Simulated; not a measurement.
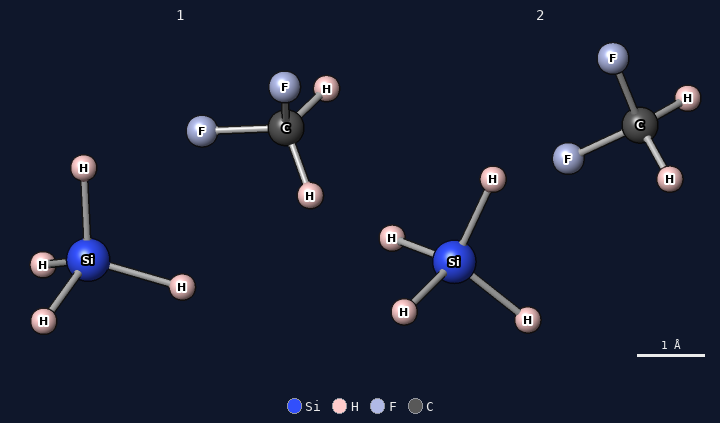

Two geometries of CH6F2Si, drawn at one scale. One is the start of a relaxation, the other its converged end. A ball-and-stick model, seen from a free direction.

These are results of RKS PBE0-D4/def2-TZVP, not measurements. (force threshold 0.005 eV/Å; at most 200 steps)

> Which geometry has the lower energy?

Structure 1 is the relaxed one. The largest move after the best rigid fit is that of an H atom, 0.76 Å. By element the largest moves are H 0.76 Å, F 0.70 Å, C 0.15 Å, Si 0.13 Å. Among the contacts that change: C–H 1.115 → 1.093 Å, H–Si 1.504 → 1.486 Å, C–F 1.366 → 1.354 Å. Over 49 accepted moves (58 points after the start) the energy falls by 0.044 eV. The largest force component goes from 0.68 to 0.0012 eV/Å. The line search rejected the trial steps at points 28, 32, 33, 36, 37, 40, 42, 50 and more of the run, counted from 0. The forces were under the threshold at step 34 (counted from 0), but the run went on from there.

Limits of the set-up: the start holds two separate molecules, 2.9 Å apart at their closest, whose relative position is a soft coordinate.

Cost: the PBE0-D4/def2-TZVP relaxation behind this (10 atoms in its input) took 68 s (wall time) on 4 threads of Intel Xeon Platinum 8581C. The command was `dft run in.yaml --threads 4 --pin off --events-out ev --progress --plain --max-ram 9574MiB`. The host was shared, so the time is rough. The program was a development build.
